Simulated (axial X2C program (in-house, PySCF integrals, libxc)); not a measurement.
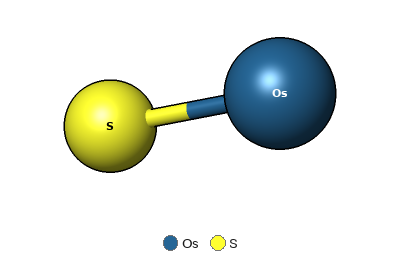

Fig. 1: The molecule at the reference distance of 2.055 Å.

# Relativistic diatomic calculation for OsS

- system: OsS, single determinant with M_S = 2 and |Λ| = 0.
- method: BLYP, spin-free X2C-1e, Os dyall-cv3z, S dyall-av3z (cores contracted) (axial X2C program (in-house, PySCF integrals, libxc))

**The input**
```
{"zs": [76, 16], "q": 0, "bas": ["dyall-cv3z", "dyall-av3z"], "levels": ["PBE0", "HF", "BLYP"], "cc": true, "r0": 2.1, "thr": -2.0, "nmax": 90, "npts": 10, "nst": 2, "ntry": 6}
```

The line is the task of a batch: nuclear charges, charge, bases, the levels to run, a first guess of the distance and further settings. This report covers BLYP without spin-orbit coupling. The log is that of the reference distance 2.055 Å.

Launched within a batch (the task file carries these settings):
```bash
python <driver script> task.json out
```

**The program's output**
```
spin-free X2C-1e  BLYP
basis functions 240  fitting functions 1198  grid points 5077
iter        total energy     max residual
   1     -17656.059032791     3.27e-01
   2     -17656.066374654     1.58e-02
   3     -17656.068903460     3.78e-02
   4     -17656.069545026     3.28e-02
   5     -17656.069796423     1.52e-02
   6     -17656.069885159     1.65e-03
   7     -17656.069886117     2.18e-03
   8     -17656.069890078     2.89e-04
   9     -17656.069890127     1.95e-04
  10     -17656.069890163     2.00e-05
  11     -17656.069890164     2.23e-05
  12     -17656.069890164     1.10e-06
converged
one-electron -24839.15793070  Coulomb 7241.59109102  exact exchange 0.00000000  xc functional -371.63175534  nuclear repulsion 313.12870486
```

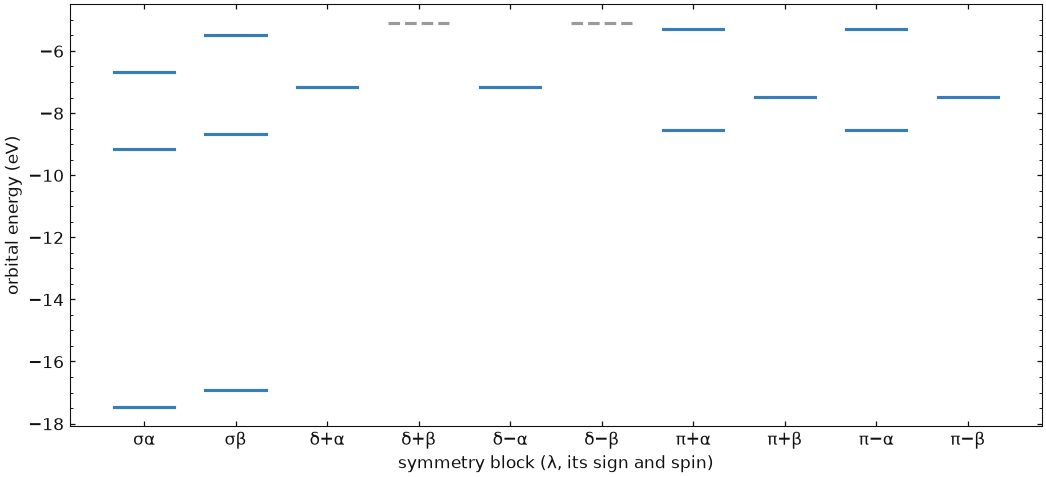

Fig. 2: Orbital energies near the frontier at 2.06 Å, filled (solid) and empty (dashed); a label such as π−α means λ = −1 and α spin. The highest filled orbital (π+α; 43 % S p, 37 % Os d) lies at −5.30 eV, the lowest empty one (δ−β; 98 % Os d) at −5.11 eV.

**Outcome**

- outcome: not converged in a step after the SCF shown
- largest ⟨S²⟩ along the curve: 6.01
- hardware: 1 thread of INTEL XEON PLATINUM @ 2.10GHz (Emerald Rapids), 24 GiB of memory available, shared host
- wall time: 5.9 s
- peak memory: 0.9 GiB

**Diagnosis**

The SCF whose log is shown converged, but a later step did not. The run therefore gave no full result.
